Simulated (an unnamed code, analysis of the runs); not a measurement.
# Scatterers in a linear Zr chain, part 7 of 7

Which defect blocks the current most, and in which spin?

unnamed code; DFT PBE, plane waves, PAW; relaxation of a chain's period (the session's first sound run).

So far, conductance of the junction (G₀): step 5 (the open system, 13 atoms, defect S placed at the side, bridge site) 0.482; step 7 (the open system, 12 atoms, defect abrupt collinear domain wall) 4.00; step 10 (transmission, 12 atoms, defect one Zr replaced by As) 1.73.

### 11. Conductance and thermopower from T(E), 12 atoms

This step: Landauer integrals over the computed T(E), interpolated linearly between its energies (analysis of the runs above).

Numbers from this step:

- conductance at 300 K, interpolated from T(E): 1.726 G₀
- thermopower at 300 K: 0.7465 μV/K
- Lorenz number over L0: 0.9999
- spin polarisation of the transmission: 1.869 %

T(E) held rigid; rough near sharp steps of T(E). Conductance at 300 K against shift of the leads' level:

```tsv
shift of the leads' level (eV)	conductance at 300 K (G₀)
-1.50	0.948
-1.25	2.18
-1.00	2.47
-0.75	2.30
-0.50	1.97
-0.25	1.80
0.00	1.73
0.25	1.67
0.50	1.54
0.75	1.29
1.00	1.05
1.25	0.839
1.50	0.642
```

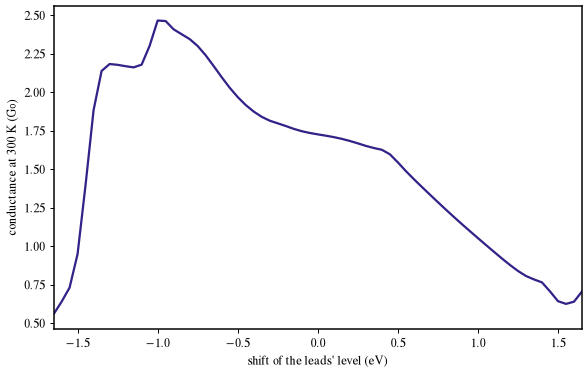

Conductance at 300 K against shift of the leads' level.

T(E) held rigid; rough near sharp steps of T(E). The thermopower at 300 K by shift of the leads' level:

```tsv
shift of the leads' level (eV)	thermopower at 300 K (μV/K)
-1.6	-20.1
-1.4	-29.0
-1.2	0.476
-1.0	-4.74
-0.8	2.40
-0.6	4.91
-0.4	3.00
-0.2	1.51
0.0	0.747
0.2	1.27
0.4	1.72
0.6	5.25
0.8	5.69
1.0	6.24
1.2	6.75
1.4	6.75
1.6	-8.51
```

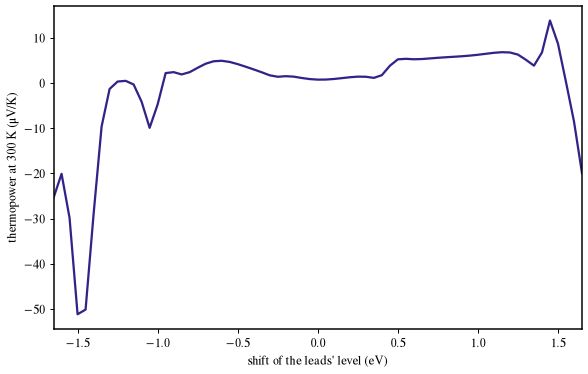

Thermopower at 300 K against shift of the leads' level.

The two levels move by half the bias each and T(E) is held rigid. Current from the zero-bias T(E) against bias:

```tsv
bias (V)	current from the zero-bias T(E) (μA)
0.000	0
0.100	13.4
0.200	26.7
0.300	40.1
0.400	53.5
0.500	67.0
0.600	80.4
0.700	93.8
0.800	107
0.900	121
1.000	135
1.100	148
1.200	162
1.300	176
1.400	189
1.500	203
1.600	217
1.700	231
1.800	245
1.900	258
2.000	272
```

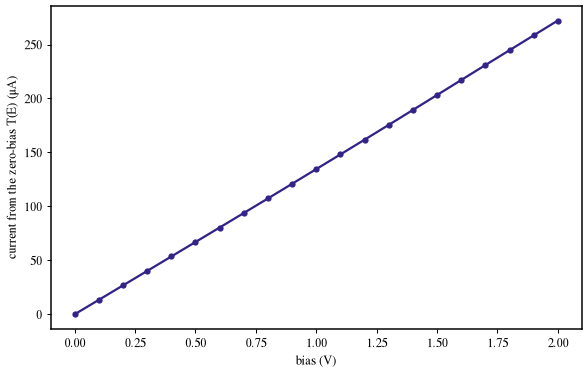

Current from the zero-bias T(E), plotted against bias.

The thermopower is 0.747 μV/K. The Lorenz ratio is 1.00, where the Wiedemann-Franz law gives 1. Moving the level by up to 0.1 eV either way gives 0.75 to 1.1 μV/K.

### 12. A repeat with changed settings

This step: DFT PBE, plane waves, PAW; transmission of a junction in a chain; changed: output.transmission.leads = [[0, 6], [1, 12]], scf.max_iter = 100 (unnamed code).

System of this step: linear Zr chain, S placed at the side, bridge site. The cell holds 13 atoms: 12 Zr and 1 S. Cell: a = 7.500 Å, b = 7.500 Å, c = 30.462 Å, α = 90.0°, β = 90.0°, γ = 90.0°. Regions: held atoms, 7 atoms (7 Zr); free atoms, 6 atoms (5 Zr and 1 S). Vacuum lies along a and b. The structure's axis is c.

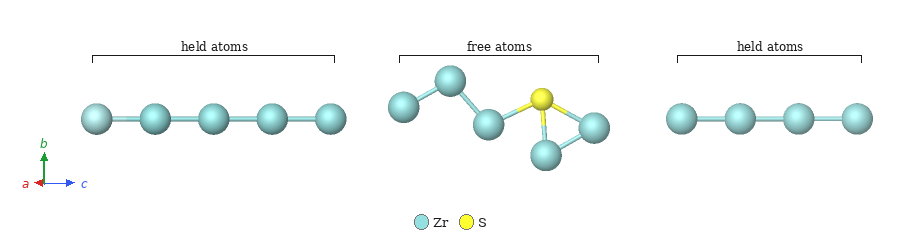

The cell of this step (zirconium light teal, sulfur yellow). Some periodic images of atoms are drawn too.

The input of the transmission run (S placed at the side, bridge site) is made doubtful on purpose. The ELF is not written this time.

input.yaml reads:

```yaml
crystal:
  lattice:
    - [7.5, 0.0, 0.0]
    - [0.0, 7.5, 0.0]
    - [0.0, 0.0, 30.4623865615]
  atoms:
    - { symbol: Zr, position: [0.5, 0.5, 0.0], spin: 0.55 }
    - { symbol: Zr, position: [0.5, 0.5, 0.083333333], spin: 0.55 }
    - { symbol: Zr, position: [0.5, 0.5, 0.166666667], spin: 0.55 }
    - { symbol: Zr, position: [0.5, 0.5, 0.25], spin: 0.55 }
    - { symbol: Zr, position: [0.5, 0.5665014019, 0.3539133132] }
    - { symbol: Zr, position: [0.5, 0.7165083677, 0.4204518619], spin: -0.09 }
    - { symbol: Zr, position: [0.5, 0.4673529392, 0.4749024342], spin: -0.13 }
    - { symbol: Zr, position: [0.5, 0.2912741107, 0.556725732], spin: 0.09 }
    - { symbol: Zr, position: [0.5, 0.447989178, 0.6253774644], spin: 0.15 }
    - { symbol: Zr, position: [0.5, 0.5, 0.75], spin: 0.55 }
    - { symbol: Zr, position: [0.5, 0.5, 0.833333333], spin: 0.55 }
    - { symbol: Zr, position: [0.5, 0.5, 0.916666667], spin: 0.55 }
    - { symbol: S, position: [0.5, 0.6120208024, 0.5508756475] }
magnetization:
  spin_polarized: true
kpoints:
  mp_grid: { grid: [1, 1, 4] }
scf:
  occupations: { method: fermi_dirac, width: 0.05 }
  max_iter: 100
hamiltonian:
  xc: pbe
output:
  transmission:
    e_range: [-2, 2]
    de: 0.035
    kmesh: [1, 1]
    reduced_basis: true
    leads: [[0, 6], [1, 12]]
  dos: { projected: true, e_range: [-4, 3] }
  write_potential: true
  write_density: true
  volumetric_format: npy
```

The run is started by

```sh
> dft run input.yaml --threads 4 --pin off --max-ram 8192MiB --backend cpu --events-out ev --progress --plain --runs-dir out
```

The program printed:

```text
Error: inconsistent input (output.transmission.leads, crystal): the sites of the lead [0, 6] differ in their species, or no multiple of their step up to half the cell repeats the moments and Hubbard potentials there.
List the leads and leave barriers out. Name each by two sites of one ion a step apart, counted from 0. A search, which can't tell a lead from a barrier or a film with its gap, finds:
  [11, 0]  Zr1, period 2.5385 Å from a height of 28.50 Å
```

Elapsed: 0.05 s, on 4 threads of Arm Neoverse V2, shared host; peak memory 0.081 GiB.

The input was rejected at the start.

The program's message: “Error: inconsistent input (output.transmission.leads, crystal): the sites of the lead [0, 6] differ in their species, or no multiple of their step up to half the cell repeats the moments and Hubbard p …”

The change that led to it: output.transmission.leads = [[0, 6], [1, 12]].

### 13. Results

```
conductance of the perfect wire                                              : 4.97 G₀
conductance, S placed at the side, bridge site                               : 0.482 G₀
thermopower, S placed at the side, bridge site                               : -8.61 μV/K
spin polarisation of T at the Fermi level, S placed at the side, bridge site : 32.9 %
conductance, abrupt collinear domain wall                                    : 4.00 G₀
thermopower, abrupt collinear domain wall                                    : -0.324 μV/K
conductance, one Zr replaced by As                                           : 1.73 G₀
thermopower, one Zr replaced by As                                           : 0.747 μV/K
```

**Reading.** The lowest conductance comes with S placed at the side, bridge site (0.482 G₀) and the highest with abrupt collinear domain wall (4.00 G₀). With S placed at the side, bridge site, 10 % of the conductance of that run's own lead (5.00 G₀) is left, so it blocks most of the current. With abrupt collinear domain wall, 80 % of the conductance of that run's own lead (4.98 G₀) is left. With one Zr replaced by As, 35 % of the conductance of that run's own lead (4.94 G₀) is left. Transport is coherent and elastic here: the atoms are frozen, so scattering by vibrations plays no part. With S placed at the side, bridge site several atoms of the wire itself moved far in the relaxation, so the changed stretch between the held leads may scatter as well as the defect. Adsorbates are named by the site where they were placed; the distances after each relaxation show where they ended. The free region is short: held atoms still bear up to 1.9 eV/Å after a relaxation, and in that cell it isn't centred on the defect. No search over magnetic orders was made; another may lie lower. In 2 runs the program finds the step of the lead's Hamiltonian too large, so longer leads may change the transmission. One term of the program's error estimate for a conductance, of a junction or of the perfect wire, reaches 34 % in this session. For the perfect chain only parallel moments were started; its antiparallel and spiral orders were not tested. The program marked the mesh across the current as unconverged: one point across may be too few, as where atoms come near their images or a face has no vacuum. The lead's cell of one atom keeps the chain straight and evenly spaced; a zigzag or dimerised form may lie lower.

[Logs are printed without paths, hosts, clocks, repeated set-up lines and the standing remarks that a program may print on its own settings, such as how far it seeks lower states.]

[Hosts, paths, dates, database ids (printed as entryN), source tags and the programs' standing remarks are cut or masked in the printed files.]
